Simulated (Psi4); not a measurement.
# Single-point calculation, with input and output: SiHClF

- system: SiHClF, multiplicity 2
- method: SCS(N)-MP2/cc-pVDZ-DK, UHF (Psi4 1.11)

The run did not end well. The geometry comes from this level: GFN2-xTB (4 decimals).

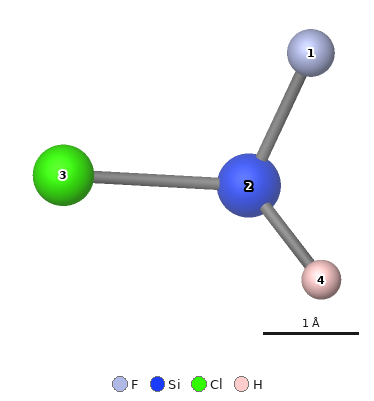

Fig. 1: The input geometry (ball-and-stick view, seen on its broad side; atoms are numbered from 1 in the order of the input).

### Input (job.py)
```python
import psi4
from rdkit import Chem

psi4.set_memory('1600 MB')
psi4.set_num_threads(1)
psi4.core.set_output_file('run.log', False)

rd = Chem.SDMolSupplier('clfhsi.sdf', removeHs=False, sanitize=False)[0]
xyz = rd.GetConformer().GetPositions()
atoms = '\n'.join(f'{a.GetSymbol()} {x:.4f} {y:.4f} {z:.4f}' for a, (x, y, z) in zip(rd.GetAtoms(), xyz))
mol = psi4.geometry('0 2\n' + atoms + '\nno_reorient\nno_com')

options = {'reference': 'uhf', 'diis': False, 'scf_initial_accelerator': 'none', 'guess': 'core', 'maxiter': 75}
psi4.set_options(options)

e_tot, wfn = psi4.energy('scs(n)-mp2/cc-pVDZ-DK', return_wfn=True)
print(f'total energy {e_tot:.8f} hartree = {e_tot * 27.211386:.5f} eV')
```

### File clfhsi.sdf
```

     RDKit          3D

  4  3  0  0  0  0  0  0  0  0999 V2000
   -0.9929   -0.3423    1.0625 F   0  0  0  0  0  0  0  0  0  0  0  0
   -0.2049   -0.2232   -0.3474 Si  0  0  0  0  0  3  0  0  0  0  0  0
    1.7326   -0.5466    0.0755 Cl  0  0  0  0  0  0  0  0  0  0  0  0
   -0.5348    1.1122   -0.7905 H   0  0  0  0  0  0  0  0  0  0  0  0
  2  1  1  0
  3  2  1  0
  4  2  1  0
M  RAD  1   2   2
M  END
$$$$
```

Launched with:
```bash
python job.py
```

### Output
```
=> Loading Basis Set <=

    Name: CC-PVDZ-DK
    Role: ORBITAL
    Keyword: BASIS

         ---------------------------------------------------------
                                   SCF
                              UHF Reference
                        1 Threads,   1525 MiB Core
         ---------------------------------------------------------

  ==> Geometry <==

    Molecular point group: c1
    Full point group: C1

    Geometry (in Angstrom), charge = 0, multiplicity = 2:

       Center              X                  Y                   Z               Mass
    ------------   -----------------  -----------------  -----------------  -----------------
         F           -0.992900000000    -0.342300000000     1.062500000000    18.998403162730
         SI          -0.204900000000    -0.223200000000    -0.347400000000    27.976926534650
         CL           1.732600000000    -0.546600000000     0.075500000000    34.968852682000
         H           -0.534800000000     1.112200000000    -0.790500000000     1.007825032230

  Running in c1 symmetry.

  Rotational constants: A =      0.49654  B =      0.12315  C =      0.10443 [cm^-1]
  Rotational constants: A =  14886.02433  B =   3691.82639  C =   3130.75395 [MHz]
  Nuclear repulsion =  141.882868245779861

  Charge       = 0
  Multiplicity = 2
  Electrons    = 41
  Nalpha       = 21
  Nbeta        = 20

  ==> Algorithm <==

  SCF Algorithm Type is PK.
  DIIS disabled.
  MOM disabled.
  Fractional occupation disabled.
  Guess Type is CORE.
  Energy threshold   = 1.00e-08
  Density threshold  = 1.00e-08
  Integral threshold = 1.00e-12

  ==> Primary Basis <==

  Basis Set: CC-PVDZ-DK
    Blend: CC-PVDZ-DK
    Number of shells: 25
    Number of basis functions: 55
    Number of Cartesian functions: 58
    Spherical Harmonics?: true
    Max angular momentum: 2

  ==> Integral Setup <==

  Using in-core PK algorithm.
   Calculation information:
      Number of atoms:                   4
      Number of AO shells:              25
      Number of primitives:            127
      Number of atomic orbitals:        58
      Number of basis functions:        55

      Integral cutoff                 1.00e-12
      Number of threads:                 1

  Performing in-core PK
  Using 2373140 doubles for integral storage.
  We computed 52487 shell quartets total.
  Whereas there are 52975 unique shell quartets.

  ==> DiskJK: Disk-Based J/K Matrices <==

    J tasked:                  Yes
    K tasked:                  Yes
    wK tasked:                  No
    Memory [MiB]:             1144
    Schwarz Cutoff:          1E-12

  Minimum eigenvalue in the overlap matrix is 2.0548507037E-02.
  Reciprocal condition number of the overlap matrix is 6.1649617793E-03.
    Using symmetric orthogonalization.

  ==> Pre-Iterations <==

  SCF Guess: Core (One-Electron) Hamiltonian.

   -------------------------------------------------------
    Irrep   Nso     Nmo     Nalpha   Nbeta   Ndocc  Nsocc
   -------------------------------------------------------
     A         55      55      21      20      20       1
   -------------------------------------------------------
    Total      55      55      21      20      20       1
   -------------------------------------------------------

  ==> Iterations <==

                        Total Energy        Delta E     RMS |[F,P]|

   @UHF iter   1:  -833.57495237069895   -8.33575e+02   7.69138e-02
   @UHF iter   2:  -826.34461609711980    7.23034e+00   7.63563e-02
   @UHF iter   3:  -838.27214197684441   -1.19275e+01   6.40757e-02
   @UHF iter   4:  -826.91411699091270    1.13580e+01   7.92514e-02
   @UHF iter   5:  -819.73837281326382    7.17574e+00   7.82651e-02
   @UHF iter   6:  -808.32810787569019    1.14103e+01   7.94195e-02
   @UHF iter   7:  -793.38509482815903    1.49430e+01   1.30835e-01
   @UHF iter   8:  -789.12958294057364    4.25551e+00   8.02946e-02
   @UHF iter   9:  -800.24511915281414   -1.11155e+01   1.29857e-01
   @UHF iter  10:  -788.53719536718359    1.17079e+01   7.86963e-02
[... 55 lines of further cycles ...]
   @UHF iter  66:  -788.49010377947752    1.23071e+01   7.85521e-02
   @UHF iter  67:  -800.79718642832825   -1.23071e+01   1.28954e-01
   @UHF iter  68:  -788.49010377947752    1.23071e+01   7.85521e-02
   @UHF iter  69:  -800.79718642832802   -1.23071e+01   1.28954e-01
   @UHF iter  70:  -788.49010377947786    1.23071e+01   7.85521e-02
   @UHF iter  71:  -800.79718642832870   -1.23071e+01   1.28954e-01
   @UHF iter  72:  -788.49010377947741    1.23071e+01   7.85521e-02
   @UHF iter  73:  -800.79718642832904   -1.23071e+01   1.28954e-01
   @UHF iter  74:  -788.49010377947775    1.23071e+01   7.85521e-02
   @UHF iter  75:  -800.79718642832802   -1.23071e+01   1.28954e-01

PsiException: Could not converge SCF iterations in 75 iterations.

  Failed to converge.
```

### Standard output
```
Traceback (most recent call last):
  [frames left out]
psi4.driver.p4util.exceptions.SCFConvergenceError: Could not converge SCF iterations in 75 iterations.
```

### Outcome

- outcome: not converged
- hardware: 1 thread of Intel Xeon @ 2.60GHz (Ice Lake), 24 GiB of memory available, shared host
- wall time: 5.1 s
- peak memory: 0.3 GiB

### What went wrong

Some settings of this run were drawn to be unusual or wrong (diis set to false; scf_initial_accelerator set to none; guess set to core; maxiter set to 75). The run did not converge: “psi4.driver.p4util.exceptions.SCFConvergenceError: Could not converge SCF iterations in 75 iterations.” Its last values are not results.
